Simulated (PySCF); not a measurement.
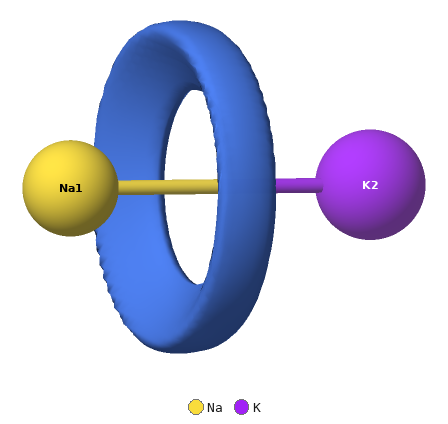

*KNa (Sodium Potassium). Isosurface of the electron localisation function at 0.9 (blue), seen from one side. Only the valence region is drawn (cores and ρ < 0.01 e/Å³ removed).*

Geometry: PBE0-D3(BJ)/def2-TZVP.

All numbers below come from PBE0/pcSseg-2, SCF density, gas phase, non-relativistic in PySCF 2.14.0.

Q: Where are the electrons localised?

A: The surface consists of one lobe of the valence shell of Na pointing towards K (polar bonds).

Values along some short contacts:
K–Na (3.55 Å): the ELF is about 0.35 at the midpoint.

Timing: the PBE0/pcSseg-2 NMR shielding run behind this (2 atoms in its input) took 4.8 s on one thread of Arm Neoverse N1, with a peak memory of 0.32 GiB. The host was shared with other jobs.
